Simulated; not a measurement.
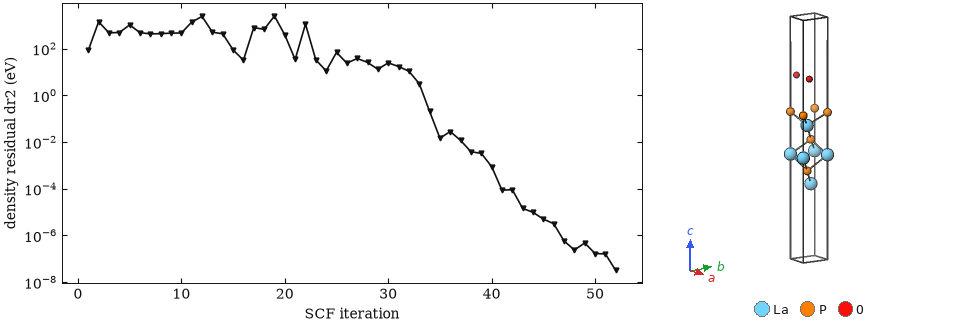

Beside the plot: the structure.

The plot shows the SCF iterations of a calculation: density residual dr2. The starting density is a sum of atomic densities corrected by a trained network.

Program: an electronic-structure code.

```
crystal:
  lattice:
    - [4.280322271, 0.0, 0.0]
    - [-2.1401611355, 3.7068678231, 0.0]
    - [0.0, 0.0, 27.7371712489]
  atoms:
    - { symbol: La, position: [0.3333333333, 0.6666666667, 0.3064479764] }
    - { symbol: P, position: [0.6666666667, 0.3333333333, 0.3694477046] }
    - { symbol: La, position: [0.0, 0.0, 0.4324474328] }
    - { symbol: P, position: [0.3333333333, 0.6666666667, 0.489435668] }
    - { symbol: La, position: [0.6666666667, 0.3333333333, 0.5567400001] }
    - { symbol: P, position: [0.0, 0.0, 0.6074909442] }
    - { symbol: O, position: [0.0, 0.25, 0.7547366197] }
basis:
  ecutwfc: 420
kpoints:
  mp_grid: { grid: [9, 9, 1] }
hamiltonian:
  xc: pbe
scf:
  occupations: { method: gaussian, width: 0.1 }
output:
  forces: true
  eigenvalues: true
  write_density: true
  write_potential: true
  elf: true
  volumetric_format: npy
efield:
  axis: 3
  dipole_correction: true
  ramp_width: 0.04
```

Command:
```bash
dft run input.yaml --threads 2 --pin off --max-ram 5632MiB --backend cpu --events-out ev --progress --plain --runs-dir out
```

Did the calculation converge?

It converged, after 52 iterations. The residual falls unevenly and jumps up by a factor of two or more 8 times on the way down, most sharply at step 22 (by a factor of about 30).

The PBE single point behind this (7 atoms in its input) needed 3.7 min of wall time on 2 threads of Arm Neoverse V1, with a peak memory of 0.86 GiB. The host was shared with other jobs. The program was a development build.
